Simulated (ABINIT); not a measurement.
## Optical-spectrum calculation of HfBiO (part 1 of 2)

HfBiO (P-6m2, 3 atoms in the cell), computed with Kohn-Sham DFT of a periodic cell, BLYP, SPMS NC PBE v1.0, no spin polarisation (ABINIT 10.8.3).

The structure was built on a prototype by a generator; it need not be a known phase. The geometry was changed: volume scaled by 0.96.

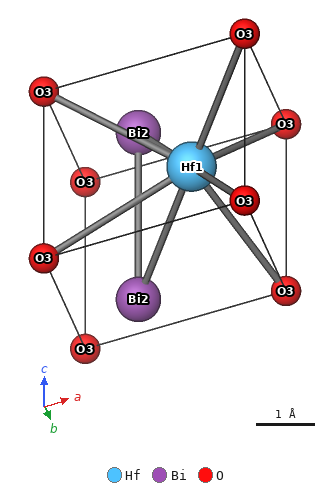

**Figure 1.** The input geometry (ball-and-stick view of the cell of the calculation, seen at an oblique angle; atoms are numbered from 1 in the order of the input). An atom can appear more than once, as a periodic image.

**The input**
```
ndtset 3

pp_dirpath "./"
pseudos "72_Hf_12_2.3_3.0_pbe_n_v1.0.psp8, 83_Bi_15_2.4_2.8_pbe_n_v1.0.psp8, 08_O_6_1.2_1.4_pbe_n_v1.0.psp8"

acell 3*1.0 Angstrom
rprim
     4.5081863476     0.0000000000     0.0000000000
    -2.2540882414     3.9042011458     0.0000000000
     0.0000000000     0.0000000000     3.1034023556
ntypat 3
znucl 72 83 8
natom 3
typat 1 2 3
chkprim 0
chksymtnons 0
tolsym 1.0e-6
xred
   0.6666700000   0.3333300000            1/2
   0.3333300000   0.6666700000            0.0
            0.0            0.0            0.0

ecut 35.0

ngkpt 8 8 8
nshiftk 1
shiftk 0.0 0.0 0.5
istwfk *1

ixc -106131

occopt 3
tsmear 0.05 eV

nstep 80

iomode 3
prteig 0
prtebands 0

nband1 21
tolvrs1 1.0e-12
prtden1 1
prtwf1 0
kptopt1 1

iscf2 -3
getden2 1
nband2 28
nbdbuf2 4
tolwfr2 1.0e-12
nstep2 120
prtden2 0
kptopt2 1

optdriver3 8
wfk_task3 "wfk_optics_fullbz"
getwfk3 2
nband3 24
kptopt3 1
prtevk3 1
inclvkb3 2
```

**File optic.abi**
```
&FILES
 ddkfile_1 = 'runo_DS3_1_EVK.nc',
 ddkfile_2 = 'runo_DS3_2_EVK.nc',
 ddkfile_3 = 'runo_DS3_3_EVK.nc',
 wfkfile = 'runo_DS3_WFK.nc'
/
&PARAMETERS
 broadening = 0.007350,
 domega = 0.002,
 maxomega = 0.8,
 scissor = 0.000000,
 tolerance = 0.002
/
&COMPUTATIONS
 num_lin_comp = 2,
 lin_comp = 11,33,
 num_nonlin_comp = 0
/
```

Run as:
```bash
abinit run.abi > log 2>&1
optic optic.abi > optic.log 2>&1
```

**What the program printed**
```
.Version 10.8.3 of ABINIT
 DATASET    1 : space group Pm (#  6); Bravais mP (primitive monocl.)
================================================================================
 Values of the parameters that define the memory need for DATASET  1.
     intxc =       0    ionmov =       0      iscf =       7    lmnmax =       8
     lnmax =       8     mgfft =      48  mpssoang =       4    mqgrid =    3001
     natom =       3  nloc_mem =       1    nspden =       1   nspinor =       1
    nsppol =       1      nsym =       2    n1xccc =    2501    ntypat =       3
    occopt =       3   xclevel =       2
       mpw =        3670          nfft =       73728          nkpt =         136
================================================================================
================================================================================

 DATASET    2 : space group Pm (#  6); Bravais mP (primitive monocl.)
================================================================================
 Values of the parameters that define the memory need for DATASET  2.
     intxc =       0    ionmov =       0      iscf =      -3    lmnmax =       8
     lnmax =       8     mgfft =      48  mpssoang =       4    mqgrid =    3001
     natom =       3  nloc_mem =       1    nspden =       1   nspinor =       1
    nsppol =       1      nsym =       2    n1xccc =    2501    ntypat =       3
    occopt =       3   xclevel =       2
       mpw =        3670          nfft =       73728          nkpt =         136
================================================================================
================================================================================

 DATASET    3 : space group Pm (#  6); Bravais mP (primitive monocl.)
================================================================================
 Values of the parameters that define the memory need for DATASET  3.
     intxc =       0    ionmov =       0      iscf =       7    lmnmax =       8
     lnmax =       8     mgfft =      48  mpssoang =       4    mqgrid =    3001
     natom =       3  nloc_mem =       1    nspden =       1   nspinor =       1
    nsppol =       1      nsym =       2    n1xccc =    2501    ntypat =       3
    occopt =       3   xclevel =       2
       mpw =        3670          nfft =       73728          nkpt =         136
================================================================================
================================================================================

--------------------------------------------------------------------------------
------------- Echo of variables that govern the present computation ------------
--------------------------------------------------------------------------------
 -outvars: echo values of preprocessed input variables --------
            acell      1.8897261259E+00  1.8897261259E+00  1.8897261259E+00 Bohr
              amu      1.78490000E+02  2.08980370E+02  1.59994000E+01
          chkprim           0
      chksymtnons           0
             ecut      3.50000000E+01 Hartree
           getden1          0
           getden2          1
           getden3          0
           getwfk1          0
           getwfk2          0
           getwfk3          2
             iscf1          7
             iscf2         -3
             iscf3          7
              ixc     -106131
           jdtset        1    2    3
                       outvar_i_n : Printing only first  50 k-points.
         kptrlatt        8    0    0      0    8    0      0    0    8
          kptrlen      4.69166441E+01
            natom           3
            nband1         21
            nband2         28
            nband3         24
           nbdbuf1          0
           nbdbuf2          4
           nbdbuf3          0
           ndtset           3
            ngfft          48      48      32
             nkpt         136
            nstep1         80
            nstep2        120
            nstep3         80
             nsym           2
           ntypat           3
                       prtocc : prtvol=0, do not print more k-points.
                       prtocc : prtvol=0, do not print more k-points.
                       prtocc : prtvol=0, do not print more k-points.
           occopt           3
        optdriver1          0
        optdriver2          0
        optdriver3          8
           prtden1          1
           prtden2          0
           prtden3          1
        prtebands           0
           prteig           0
           prtevk1          0
           prtevk2          0
           prtevk3          1
            prtwf1          0
            prtwf2          1
            prtwf3          1
            rprim      4.5081863476E+00  0.0000000000E+00  0.0000000000E+00
                      -2.2540882414E+00  3.9042011458E+00  0.0000000000E+00
                       0.0000000000E+00  0.0000000000E+00  3.1034023556E+00
           shiftk      0.00000000E+00  0.00000000E+00  5.00000000E-01
          spgroup           6
           tolsym      1.00000000E-06
           tolvrs1     1.00000000E-12
           tolvrs2     0.00000000E+00
           tolvrs3     0.00000000E+00
           tolwfr1     0.00000000E+00
           tolwfr2     1.00000000E-12
           tolwfr3     0.00000000E+00
           tsmear      1.83746611E-03 Hartree
            typat      1  2  3
         wfk_task1          0
         wfk_task2          0
         wfk_task3          7
                       outvars : Printing only first  50 k-points.
           xangst      2.2541173588E+00  1.3013873679E+00  1.5517011778E+00
                      -1.9252648630E-05  2.6028137779E+00  0.0000000000E+00
                       0.0000000000E+00  0.0000000000E+00  0.0000000000E+00
            xcart      4.2596644639E+00  2.4592657091E+00  2.9322902553E+00
                      -3.6382233109E-05  4.9186051969E+00  0.0000000000E+00
                       0.0000000000E+00  0.0000000000E+00  0.0000000000E+00
             xred      6.6667000000E-01  3.3333000000E-01  5.0000000000E-01
                       3.3333000000E-01  6.6667000000E-01  0.0000000000E+00
                       0.0000000000E+00  0.0000000000E+00  0.0000000000E+00
            znucl       72.00000   83.00000    8.00000

================================================================================

 chkinp: Checking input parameters for consistency, jdtset=   1.

 chkinp: Checking input parameters for consistency, jdtset=   2.

 chkinp: Checking input parameters for consistency, jdtset=   3.

================================================================================
== DATASET  1 ==================================================================

--- !DatasetInfo
iteration_state: {dtset: 1, }
dimensions: {natom: 3, nkpt: 136, mband: 21, nsppol: 1, nspinor: 1, nspden: 1, mpw: 3670, }
cutoff_energies: {ecut:  35.0, pawecutdg:  -1.0, }
electrons: {nelect:   3.30000000E+01, charge:   0.00000000E+00, occopt:   3.00000000E+00, tsmear:   1.83746611E-03, }
meta: {optdriver: 0, ionmov: 0, optcell: 0, iscf: 7, paral_kgb: 0, }
...

 Real(R)+Recip(G) space primitive vectors, cartesian coordinates (Bohr,Bohr^-1):
 R(1)=  8.5192375  0.0000000  0.0000000  G(1)=  0.1173814  0.0677701  0.0000000
 R(2)= -4.2596094  7.3778709  0.0000000  G(2)=  0.0000000  0.1355405  0.0000000
 R(3)=  0.0000000  0.0000000  5.8645805  G(3)=  0.0000000  0.0000000  0.1705152
 Unit cell volume ucvol=  3.6861137E+02 bohr^3
 Angles (23,13,12)=  9.00000000E+01  9.00000000E+01  1.19999963E+02 degrees

 getcut: wavevector=  0.0000  0.0000  0.0000  ngfft=  48  48  32
         ecut(hartree)=     35.000   => boxcut(ratio)=   2.04887

--- Pseudopotential description ------------------------------------------------
- pspini: atom type   1  psp file is ./72_Hf_12_2.3_3.0_pbe_n_v1.0.psp8
  72.00000  12.00000    210704                znucl, zion, pspdat
    8   11    3    4       600   0.00000      pspcod,pspxc,lmax,lloc,mmax,r2well
    5.99000000000000    5.40000000000000    0.00000000000000   rchrg,fchrg,qchrg
     nproj     2     2     2     2
     extension_switch     1

- pspini: atom type   2  psp file is ./83_Bi_15_2.4_2.8_pbe_n_v1.0.psp8
  83.00000  15.00000    220801                znucl, zion, pspdat
    8   11    2    4       600   0.00000      pspcod,pspxc,lmax,lloc,mmax,r2well
    5.99000000000000    6.00000000000000    0.00000000000000   rchrg,fchrg,qchrg
     nproj     2     2     2
     extension_switch     1

- pspini: atom type   3  psp file is ./08_O_6_1.2_1.4_pbe_n_v1.0.psp8
   8.00000   6.00000    211017                znucl, zion, pspdat
    8   11    2    4       600   0.00000      pspcod,pspxc,lmax,lloc,mmax,r2well
    5.99000000000000    4.00000000000000    0.00000000000000   rchrg,fchrg,qchrg
     nproj     2     2     1
     extension_switch     1

   3.38386271E+03                                ecore*ucvol(ha*bohr**3)
--------------------------------------------------------------------------------

================================================================================

--- !BeginCycle
iteration_state: {dtset: 1, }
solver: {iscf: 7, nstep: 80, nline: 4, wfoptalg: 0, }
tolerances: {tolvrs: 1.00E-12, }
...

     iter   Etot(hartree)      deltaE(h)  residm     vres2
 ETOT  1  -148.96208843213    -1.490E+02 9.683E-02 1.575E+03
 ETOT  2  -145.94536107921     3.017E+00 6.950E-02 1.690E+04
 ETOT  3  -149.25174352559    -3.306E+00 6.078E-02 3.717E+02
 ETOT  4  -149.32092381653    -6.918E-02 2.981E-02 5.555E+01
 ETOT  5  -149.31467715323     6.247E-03 4.734E-03 8.370E+01
 ETOT  6  -149.32198200282    -7.305E-03 3.018E-03 2.613E+01
 ETOT  7  -149.32709140265    -5.109E-03 1.629E-03 3.235E+00
 ETOT  8  -149.32772114480    -6.297E-04 4.667E-04 9.256E-02
 ETOT  9  -149.32773498758    -1.384E-05 3.638E-04 1.243E-03
 ETOT 10  -149.32773525254    -2.650E-07 8.707E-05 6.765E-05
 ETOT 11  -149.32773526887    -1.634E-08 8.042E-05 6.510E-07
 ETOT 12  -149.32773526894    -7.233E-11 4.087E-05 9.719E-08
 ETOT 13  -149.32773526896    -1.549E-11 5.225E-05 1.369E-08
 ETOT 14  -149.32773526896    -2.046E-12 3.286E-05 1.611E-10
 ETOT 15  -149.32773526896    -1.137E-13 4.247E-05 1.287E-13

 At SCF step   15       vres2   =  1.29E-13 < tolvrs=  1.00E-12 =>converged.

 Cartesian components of stress tensor (hartree/bohr^3)
  sigma(1 1)= -3.17182826E-04  sigma(3 2)=  0.00000000E+00
  sigma(2 2)= -3.17234600E-04  sigma(3 1)=  0.00000000E+00
  sigma(3 3)= -2.86047072E-04  sigma(2 1)= -4.28602645E-08
```

Time and hardware: the ABINIT run behind this (3 atoms in its input) took 7 min on one thread of AMD EPYC 9R45 (Zen 5). The host was shared with other jobs, which can slow a run.
